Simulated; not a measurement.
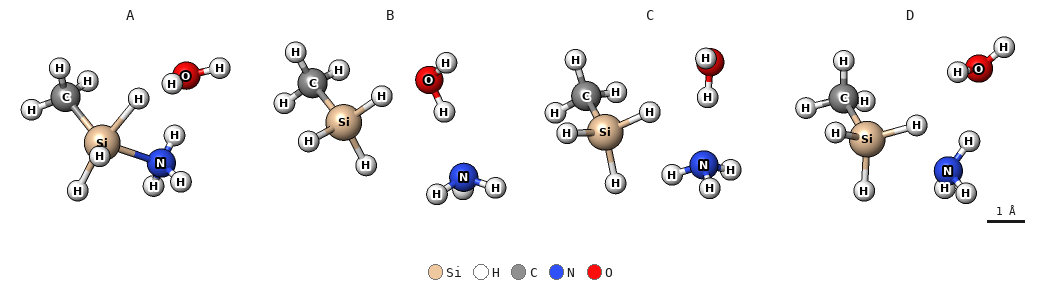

4 geometries from one relaxation of CH11NOSi (started from a transition state, displaced along its imaginary mode), in shuffled order. Style: ball-and-stick. Shown face on.

Theory: RKS PBE0-D4/def2-TZVP. (force threshold 0.005 eV/Å; at most 200 steps)

**Order the frames from highest to lowest energy.**

A, D, C, B. They are steps 0, 11, 32, 107, at +2.283 eV, +0.220 eV, +0.048 eV relative to the last. An H atom moves most after the best rigid fit: 2.23 Å. By element the largest moves are H 2.23 Å, N 1.37 Å, Si 1.01 Å, C 0.59 Å, O 0.55 Å. Near-neighbour distances that change, for instance: N–Si 1.945 → 4.238 Å, H–Si 1.691 → 1.487 Å, H–N 0.893 → 1.012 Å, H–Si 1.586 → 1.490 Å. Bonds break, among them: N–Si (1.94 → 4.24 Å). Among the angles between lasting bonds that change: H–Si–H 168.5° → 108.3°, H–Si–H 83.1° → 107.1°, H–Si–C 88.9° → 112.5°. Over 93 accepted moves (107 points after the start) the energy falls by 2.283 eV. The largest force component goes from 7 to 0.0023 eV/Å. The line search rejected the trial steps at points 20, 22, 35, 39, 40, 43, 49, 51 and more of the run, counted from 0. The forces were under the threshold at step 69 (counted from 0), but the run went on from there. Cost: 2.7 min on 8 threads of Arm Neoverse V1, on a shared host.
